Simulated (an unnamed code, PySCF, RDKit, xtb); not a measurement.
# CH2CaNaS−: a search for the lowest isomer, part 3 of 3

Given the formula CH2CaNaS− (charge -1) and nothing else, which arrangement of the atoms is the most stable in the gas at 298.15 K, and what are its properties?

xtb, the unnamed code and PySCF; isolated molecules. The steps go on from the part before.

## Step 15: Frequencies after a tight-binding relaxation (GFN2-xTB)

The input, start.xyz:

```xyz
6
c095ar
C     -1.151621    -1.633333    -2.589142
Ca    -3.114607    -2.727590    -1.784711
Na    -0.247175    -4.055729    -2.049939
S     -0.874369    -1.825768    -0.737260
H     -1.326717    -0.562457    -2.805751
H     -0.221696    -1.873549    -3.144637
```

Command:

```bash
xtb start.xyz --gfn 2 --ohess tight --chrg -1
```

Standard output, shortened:

```text
[...]
         ::                     SUMMARY                     ::
         :::::::::::::::::::::::::::::::::::::::::::::::::::::
         :: total energy              -7.204593289472 Eh    ::
         :: gradient norm              0.000161664811 Eh/a0 ::
         :: HOMO-LUMO gap              1.016892085791 eV    ::
         ::.................................................::
         :: SCC energy                -7.246776641922 Eh    ::
         :: -> isotropic ES            0.207302496794 Eh    ::
         :: -> anisotropic ES         -0.030485230233 Eh    ::
         :: -> anisotropic XC          0.002147019205 Eh    ::
         :: -> dispersion             -0.003977882345 Eh    ::
         :: repulsion energy           0.042183352450 Eh    ::
         :: add. restraining           0.000000000000 Eh    ::
         :: total charge              -1.000000000000 e     ::
         :::::::::::::::::::::::::::::::::::::::::::::::::::::
[...]
          | TOTAL ENERGY               -7.204593289444 Eh   |
          | TOTAL ENTHALPY             -7.173149607191 Eh   |
          | TOTAL FREE ENERGY          -7.213189179064 Eh   |
          | GRADIENT NORM               0.000161625171 Eh/α |
[...]
```

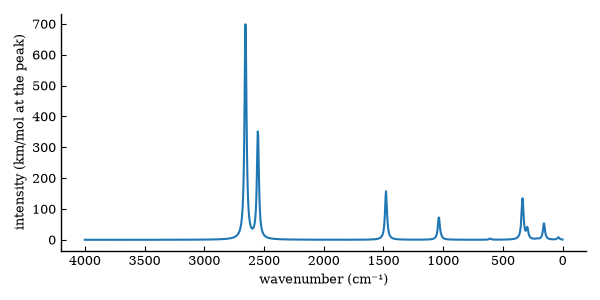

Harmonic infrared spectrum, unscaled, lines broadened by 10 cm⁻¹.

## Step 16: Electronic excitations (TD-CAM-B3LYP/def2-SVPD)

An in-house driver calls PySCF's response routines at TD-CAM-B3LYP/def2-SVPD; it has no typed input.

Standard output:

```text
coarse grid: 8000 points
cycle   1  E = -1276.9528796949  dE =  2.503e-01  |g| = 5.095e-01  |ddm| = 2.832e+00
cycle   2  E = -1276.9160769837  dE =  3.680e-02  |g| = 6.911e-01  |ddm| = 4.142e+00
cycle   3  E = -1277.0792579170  dE = -1.632e-01  |g| = 5.545e-02  |ddm| = 2.331e+00
cycle   4  E = -1277.0811484449  dE = -1.891e-03  |g| = 3.883e-02  |ddm| = 3.085e-01
cycle   5  E = -1277.0819075664  dE = -7.591e-04  |g| = 1.071e-02  |ddm| = 1.557e-01
cycle   6  E = -1277.0820359864  dE = -1.284e-04  |g| = 4.341e-03  |ddm| = 9.482e-02
cycle   7  E = -1277.0820635339  dE = -2.755e-05  |g| = 1.300e-03  |ddm| = 4.837e-02
cycle   8  E = -1277.0820665916  dE = -3.058e-06  |g| = 4.605e-04  |ddm| = 1.758e-02
final grid: 58088 points
cycle   9  E = -1277.1277487488  dE = -8.733e-06  |g| = 1.506e-03  |ddm| = 2.903e-02
cycle  10  E = -1277.1277487916  dE = -4.283e-08  |g| = 1.659e-03  |ddm| = 5.583e-03
cycle  11  E = -1277.1277495610  dE = -7.694e-07  |g| = 1.825e-04  |ddm| = 2.402e-03
cycle  12  E = -1277.1277495800  dE = -1.899e-08  |g| = 1.004e-04  |ddm| = 1.018e-03
cycle  13  E = -1277.1277495865  dE = -6.547e-09  |g| = 2.907e-05  |ddm| = 5.659e-04
cycle  14  E = -1277.1277495877  dE = -1.139e-09  |g| = 1.093e-05  |ddm| = 2.421e-04
cycle  15  E = -1277.1277495881  dE = -3.840e-10  |g| = 3.483e-06  |ddm| = 1.854e-04
converged SCF energy = -1277.1277495881

Static polarisability (au): isotropic 548.575, principal 358.479 371.575 915.671

Singlet excitations
state   eV       nm        f      main configurations
  1   1.0951   1132.2   0.42660   H->L 1.00
  2   1.6531    750.0   0.32640   H->L+2 0.81, H->L+1 0.16
  3   1.7842    694.9   0.15481   H->L+1 0.81, H->L+2 0.15
  4   2.0173    614.6   0.08792   H-1->L 0.49, H->L+3 0.28, H->L+5 0.14
  5   2.0578    602.5   0.01088   H->L+5 0.61, H-1->L 0.28
  6   2.1059    588.7   0.22507   H->L+4 0.48, H->L+3 0.23, H->L+5 0.20
  7   2.1297    582.2   0.02441   H->L+3 0.44, H->L+4 0.43
  8   2.4526    505.5   0.03894   H->L+6 0.93

Triplet excitations (Tamm-Dancoff, eV): 0.0632 1.0702 1.1837
```

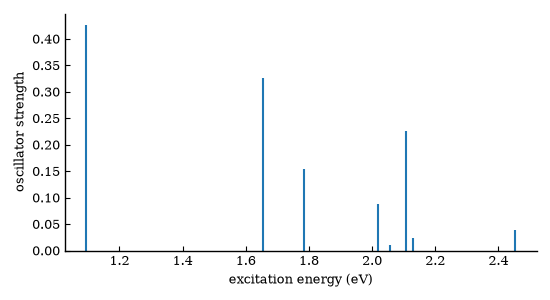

Vertical excitations as sticks.

The roots found:

| excited state | energy (eV) | strength |
| --- | --- | --- |
| 1 | 1.095 | 0.4266 |
| 2 | 1.653 | 0.3264 |
| 3 | 1.784 | 0.1548 |
| 4 | 2.017 | 0.0879 |
| 5 | 2.058 | 0.0109 |
| 6 | 2.106 | 0.2251 |
| 7 | 2.130 | 0.0244 |
| 8 | 2.453 | 0.0389 |

## Step 17: NMR shieldings (GIAO PBE0/pcSseg-1)

An in-house driver calls PySCF's response routines at GIAO PBE0/pcSseg-1; it has no typed input.

Standard output:

```text
coarse grid: 8000 points
cycle   1  E = -1276.6973696220  dE =  2.258e-01  |g| = 5.539e-01  |ddm| = 2.415e+00
cycle   2  E = -1275.9585790869  dE =  7.388e-01  |g| = 1.250e+00  |ddm| = 6.677e+00
cycle   3  E = -1276.8051658277  dE = -8.466e-01  |g| = 2.425e-01  |ddm| = 6.118e+00
cycle   4  E = -1276.8245983001  dE = -1.943e-02  |g| = 1.226e-01  |ddm| = 5.955e-01
cycle   5  E = -1276.8302735126  dE = -5.675e-03  |g| = 3.606e-02  |ddm| = 3.325e-01
cycle   6  E = -1276.8306596549  dE = -3.861e-04  |g| = 1.975e-02  |ddm| = 1.893e-01
cycle   7  E = -1276.8308694276  dE = -2.098e-04  |g| = 7.651e-03  |ddm| = 9.608e-02
cycle   8  E = -1276.8309098234  dE = -4.040e-05  |g| = 3.094e-03  |ddm| = 4.600e-02
cycle   9  E = -1276.8309136941  dE = -3.871e-06  |g| = 8.937e-04  |ddm| = 6.044e-03
final grid: 58088 points
cycle  10  E = -1276.8430443530  dE = -9.412e-06  |g| = 6.336e-03  |ddm| = 1.827e-02
cycle  11  E = -1276.8430296797  dE =  1.467e-05  |g| = 9.147e-03  |ddm| = 1.893e-02
cycle  12  E = -1276.8430533565  dE = -2.368e-05  |g| = 1.269e-03  |ddm| = 1.435e-02
cycle  13  E = -1276.8430538235  dE = -4.670e-07  |g| = 3.325e-04  |ddm| = 3.871e-03
cycle  14  E = -1276.8430538791  dE = -5.568e-08  |g| = 1.087e-04  |ddm| = 1.527e-03
cycle  15  E = -1276.8430538863  dE = -7.126e-09  |g| = 2.115e-05  |ddm| = 4.805e-04
cycle  16  E = -1276.8430538865  dE = -2.137e-10  |g| = 6.216e-06  |ddm| = 6.818e-05
converged SCF energy = -1276.8430538865

GIAO shielding tensors (ppm)
atom      isotropic    diamagn.    paramagn.     s11        s22        s33       span
  0 C      162.296     250.472     -88.176    141.322    158.820    186.746     45.424
  1 Ca    1028.300    1426.089    -397.788    874.961   1074.329   1135.611    260.650
  2 Na     575.290     631.522     -56.232    534.719    588.341    602.809     68.091
  3 S      547.763    1056.572    -508.808    206.482    628.880    807.929    601.448
  4 H       31.275      32.106      -0.831     26.271     29.560     37.994     11.723
  5 H       33.069      34.166      -1.096     26.979     30.959     41.269     14.290
```

Isotropic shieldings (absolute, not shifts):

| atoms | shielding (ppm) |
| --- | --- |
| C1 | 162.3 |
| Ca2 | 1028.3 |
| Na3 | 575.3 |
| S4 | 547.8 |
| H5 | 31.28 |
| H6 | 33.07 |

## Step 18: One electron fewer at the same geometry (PBE0/def2-TZVPD)

The input, input.yaml:

```yaml
crystal:
  periodic: [false, false, false]
  atoms:
    - {symbol: C, position_ang: [-1.151621, -1.633333, -2.589142]}
    - {symbol: Ca, position_ang: [-3.114607, -2.727590, -1.784711]}
    - {symbol: Na, position_ang: [-0.247175, -4.055729, -2.049939]}
    - {symbol: S, position_ang: [-0.874369, -1.825768, -0.737260]}
    - {symbol: H, position_ang: [-1.326717, -0.562457, -2.805751]}
    - {symbol: H, position_ang: [-0.221696, -1.873549, -3.144637]}
basis:
  gaussian:
    orbitals: def2-TZVPD
hamiltonian:
  xc: {name: PBE0}
magnetization:
  spin_polarized: true
  initial_magnetization: 1
```

Command:

```bash
dft run input.yaml --threads 2 --pin off --max-ram 4350MiB --events-out events.jsonl --progress --plain --runs-dir runs
```

Standard output, shortened:

```text
Warning: RAYON_NUM_THREADS=2 ignored (pool sized by the plan → 2); use --threads N
Functional definition: PBE0
  name "PBE0"
[...]
1320 factors; their error is unknown
[...]
mean field -34747.57729746 eV, -1276.9499129277 hartree, gradient 2.5e-5 eV, S^2 0.751031; 0 other end points of the search recorded, 0 dependent functions left out
reference -34747.57734580 eV, -1276.9499147042 hartree; 28, 27 occupied and 144, 145 virtual orbitals, 1320 factors
Total energy: -34747.57734580 eV, -1276.9499147042 hartree
```

Run time: 8.4 s. Hardware: 2 threads of Arm Neoverse V2, shared host; peak memory 0.6 GiB.

Difference from the parent: 0.85 eV.

## Step 19: The triplet at the same geometry (PBE0/def2-TZVPD)

Changes to input.yaml since step 18:

```diff
@@ -10,8 +10,5 @@
 basis:
-  gaussian:
-    orbitals: def2-TZVPD
-hamiltonian:
-  xc: {name: PBE0}
-magnetization:
-  spin_polarized: true
-  initial_magnetization: 1
+  gaussian: {orbitals: def2-TZVPD}
+total_charge: -1
+magnetization: {spin_polarized: true, initial_magnetization: 2}
+hamiltonian: {xc: {name: PBE0}}
```

Command:

```bash
dft run input.yaml --threads 2 --pin off --max-ram 4350MiB --events-out events.jsonl --progress --plain --runs-dir runs
```

Standard output, shortened:

```text
Warning: RAYON_NUM_THREADS=2 ignored (pool sized by the plan → 2); use --threads N
Functional definition: PBE0
  name "PBE0"
[...]
1320 factors; their error is unknown
[...]
mean field -34748.35278492 eV, -1276.9784115664 hartree, gradient 4.1e-5 eV, S^2 2.000574; 4 other end points of the search recorded, 0 dependent functions left out
reference -34748.35284174 eV, -1276.9784136545 hartree; 29, 27 occupied and 143, 145 virtual orbitals, 1320 factors
Total energy: -34748.35284174 eV, -1276.9784136545 hartree
```

It took 13 s on 2 threads of Arm Neoverse V2, shared host; peak memory 0.71 GiB.

It lies 0.08 eV above the singlet.

## Step 20: Stability of the closed-shell solution (PBE0/def2-SVP)

The input, mol.xyz:

```xyz
6

C     -1.151621    -1.633333    -2.589142
Ca    -3.114607    -2.727590    -1.784711
Na    -0.247175    -4.055729    -2.049939
S     -0.874369    -1.825768    -0.737260
H     -1.326717    -0.562457    -2.805751
H     -0.221696    -1.873549    -3.144637
```

The input, calc.py:

```python
# CH2CaNaS
from pyscf import gto, dft

mol = gto.M(
    atom='mol.xyz',
    verbose=3,
    max_memory=3100,
    basis='def2-svp',
    charge=-1,
)

mf = dft.RKS(mol)
mf.xc = 'pbe0'
mf = mf.density_fit(auxbasis='def2-universal-jkfit')
mf.grids.level = 3
mf.max_cycle = 100
mf.kernel()
if not mf.converged:
    mf = mf.newton().run(mf.mo_coeff, mf.mo_occ)

e_tot = mf.e_tot
print(f'total energy: {e_tot:.8f} hartree')
mo_i, mo_e, stable_i, stable_e = mf.stability(internal=True, external=True, return_status=True)
print('stable: internal', stable_i, 'external', stable_e)
```

Command:

```bash
OMP_NUM_THREADS=2 python calc.py
```

Standard output:

```text
converged SCF energy = -1276.65041415141
total energy: -1276.65041415 hartree
<class 'pyscf.df.df_jk.DFRKS'> wavefunction is stable in the internal stability analysis
<class 'pyscf.df.df_jk.DFRKS'> wavefunction is stable in the real -> complex stability analysis
<class 'pyscf.df.df_jk.DFRKS'> wavefunction has an RHF/RKS -> UHF/UKS instability
stable: internal True external False
```

The stability test flags a direction of broken symmetry, so one determinant of this kind may describe the structure poorly.

## Step 21: Results

The summary covers parts 1 to 3.

```
                                                               quantity                                                                                value
                                                 lowest structure found                                                    [Na][S]1[CH2][Ca]1 ‡, singlet, C1
                                                          next finalist                              [Na][S]1[CH2][Ca]1 ‡, triplet, 1.6 kcal/mol higher in G
                              share at equilibrium, among the finalists                                                                               94.0 %
                                                                 funnel  89 starts, 46 minima at GFN2-xTB, 19 screening runs, 4 rescued, 3 relaxed, 3 ranked
       harmonic wavenumbers, lowest and highest (PBE0-D3(BJ)/def2-SVPD)                                                                     77 and 3034 cm⁻¹
                                    rotational constants, same geometry                                                        0.1324, 0.08808, 0.06701 cm⁻¹
                                          HOMO energy (PBE0/def2-TZVPD)                                                                              0.15 eV
                                          LUMO energy (PBE0/def2-TZVPD)                                                                              1.35 eV
HOMO–LUMO gap (to an unbound level, set by the basis) (PBE0/def2-TZVPD)                                                                              1.20 eV
                             lowest excitation (TD-CAM-B3LYP/def2-SVPD)                                                                  1.10 eV (f = 0.427)
                    lowest triplet excitation, same level, Tamm-Dancoff                                                                              0.06 eV
                                             vertical detachment energy                                                                              0.85 eV
                                          vertical triplet less singlet                                                                             +0.08 eV
```

In words: `[Na][S]1[CH2][Ca]1` ‡ comes out lowest. The margin, 1.6 kcal/mol, is modest. PBE0-D3(BJ)/def2-SVPD, HF/def2-SVPD and MP2/def2-SVPD favour the triplet [Na][S]1[CH2][Ca]1 ‡. A large T1 diagnostic among the finalists warns that one reference determinant may not suffice. It concerns: the winner. 13 minima inside the window were never screened. In an anion, excitations above the detachment energy lie in the continuum and hang on the basis, so they needn't be bound states. The stability test flags a direction of broken symmetry, so one determinant of this kind may describe the structure poorly. Lowest found is not proven lowest: the search is finite, and each finalist counts with one conformer. Patterns outside the rules of the enumeration were met only by chance.

‡ marks the bonded skeleton alone, with all bonds drawn single: no Lewis structure was assigned that passes a check against the bond lengths.
